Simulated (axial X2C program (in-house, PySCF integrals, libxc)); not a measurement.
**Run report: DbH, relativistic diatomic calculation**

System: DbH, single determinant with Ω = 2.
Method: HF, two-component X2C with atomic mean-field Coulomb and Gaunt terms, Db dyall-cv3z, H dyall-v3z (cores contracted) (axial X2C program (in-house, PySCF integrals, libxc)).

### Input file
```
{"zs": [105, 1], "q": 0, "bas": ["dyall-cv3z", "dyall-v3z"], "levels": ["PBE0", "HF", "BLYP"], "cc": true, "r0": 1.81, "thr": -1.0, "nmax": 90, "npts": 10, "nst": 2, "ntry": 6}
```

The line is the task of a batch: nuclear charges, charge, bases, the levels to run, a first guess of the distance and further settings. This report covers HF with spin-orbit coupling. The log is that of the reference distance 1.807 Å.

Hardware: 1 thread of Arm Neoverse V2, 24 GiB of memory available, shared host.

The run was one of a batch that the task file lists, launched with:
```bash
python <driver script> task.json out
```

### Output
```
two-component X2C + atomic mean field  HF
basis functions 239  fitting functions 1049  grid points 5068
iter        total energy     max residual
   1     -39631.513082641     2.23e+00
   2     -39631.562906383     1.49e-02
   3     -39631.565859444     4.82e-03
   4     -39631.567236670     4.24e-03
   5     -39631.568553267     3.93e-03
   6     -39631.570846566     3.24e-03
   7     -39631.573200132     1.84e-03
   8     -39631.573781413     1.03e-03
   9     -39631.573932546     7.10e-04
  10     -39631.574022880     6.15e-04
  11     -39631.574074574     4.90e-04
  12     -39631.574092011     4.18e-04
  13     -39631.574104035     1.84e-04
  14     -39631.574108144     1.33e-04
  15     -39631.574109044     5.10e-05
  16     -39631.574109457     4.20e-05
  17     -39631.574109560     2.27e-05
  18     -39631.574109592     1.18e-05
  19     -39631.574109599     6.32e-06
  20     -39631.574109602     3.28e-06
  21     -39631.574109602     1.47e-06
converged
one-electron -53520.34013001  Coulomb 14526.24719425  exact exchange -618.99310507  xc functional 0.00000000  nuclear repulsion 30.74909084  atomic mean-field constant -49.23715962
correlated 6  virtual 276  natural virtual 90  E(MP2) -0.079160604  MP2 remainder -0.002615041
iter   CCSD correlation   residual
   1     -0.088541257   1.10e-01
   2     -0.095106525   6.35e-02
   3     -0.097323920   3.74e-02
   4     -0.098693150   2.21e-02
   5     -0.099233609   1.15e-02
   6     -0.099414736   4.84e-03
   7     -0.099455543   2.10e-03
   8     -0.099446815   1.21e-03
   9     -0.099449151   7.39e-04
  10     -0.099450398   4.68e-04
  11     -0.099452966   2.84e-04
  12     -0.099453188   1.64e-04
  13     -0.099454143   8.91e-05
  14     -0.099455106   5.16e-05
  15     -0.099456131   3.11e-05
  16     -0.099456837   1.82e-05
  17     -0.099457107   9.81e-06
  18     -0.099457294   5.92e-06
  19     -0.099457399   3.42e-06
  20     -0.099457464   2.08e-06
  21     -0.099457480   1.37e-06
(T) -0.003990735899001079  T1 0.1063  D1 0.2516  max T2 0.085
```

### The points of the curve

```
R (Å)    E (hartree)  dipole (D; origin at the first atom, positive when the second is positive)  highest filled (eV)  lowest empty (eV)
1.572  −39631.554170                                                                       −0.58                −7.18               0.61
1.644  −39631.564916                                                                       −0.72                −7.22               0.59
1.699  −39631.569940                                                                       −0.83                −7.25               0.57
1.753  −39631.572879                                                                       −0.94                −7.29               0.54
1.807  −39631.574110                                                                       −1.07                −7.32               0.52
1.870  −39631.573804                                                                       −1.22                −7.37               0.49
1.933  −39631.572006                                                                       −1.39                −7.41               0.46
2.015  −39631.568032                                                                       −1.62                −7.47               0.42
2.114  −39631.561362                                                                       −1.93                −7.54               0.37
2.259  −39631.549482                                                                       −2.43                −7.64               0.28
```

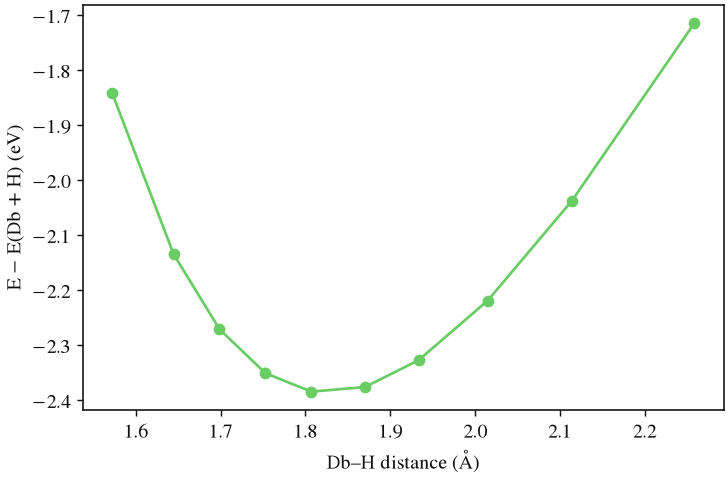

Figure 1. Energy at 10 bond lengths, for one set of occupations held fixed; the line joins the points. A polynomial of degree 6 through 9 points gives rₑ = 1.827 Å, ωₑ = 1798 cm⁻¹, ωₑxₑ = 24 cm⁻¹ and Bₑ = 5.032 cm⁻¹. The minimum lies 2.39 eV below Db + H, each computed as one determinant at the same level.

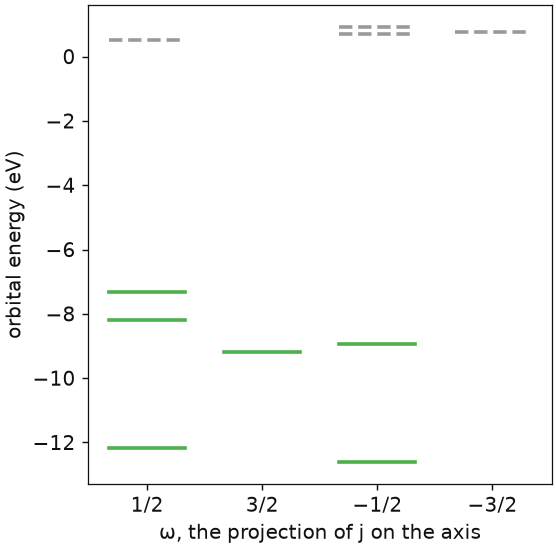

Figure 2. Orbital energies near the frontier at 1.81 Å, filled (solid) and empty (dashed). The highest filled spinor (1/2; 43 % Db s, 42 % Db p) lies at −7.32 eV, the lowest empty one (1/2; 83 % Db p, 12 % Db s) at 0.52 eV.

### Key numbers

- outcome: converged
- bond length rₑ: 1.827 Å
- ωₑ: 1798 cm⁻¹
- energy at the minimum: −39631.57420 hartree
- depth below the fragments: 2.39 eV
- wall time: 11 s

### Notes

Hartree–Fock lacks correlation, so it usually binds too weakly.
